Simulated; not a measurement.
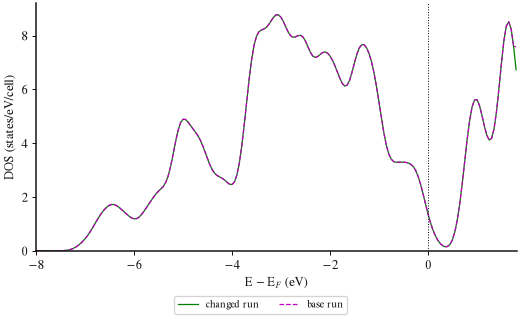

Densities of states of two runs on ScSiRh3, space group Pm-3m (No. 221), 5 atoms in the cell, each from its own Fermi level, built from the levels of each run's k mesh with Gaussians 0.4 eV wide, which blur the band edges.

Base run: DFT with PBE, PAW plane waves, no spin polarisation, 4×4×4 k mesh, 420 eV cutoff.

The second run changes scf.lower_state_search from the default to off.

> What does the change do to the electronic structure?

Almost nothing at this scale: the two curves lie nearly on top of each other. Both runs have no gap on their mesh. The free energy is unchanged within 0.1 meV an atom.

On the base run: The structure was built from a prototype or by substitution, so it need not be a known phase.

Of two timed runs behind this (inputs of 5 atoms), the shorter needed 1.5 s of wall time and the longer 2 s, on one thread of Intel Xeon Platinum 8375C (Ice Lake). The hosts were shared, so the times are rough. The program was a development build.
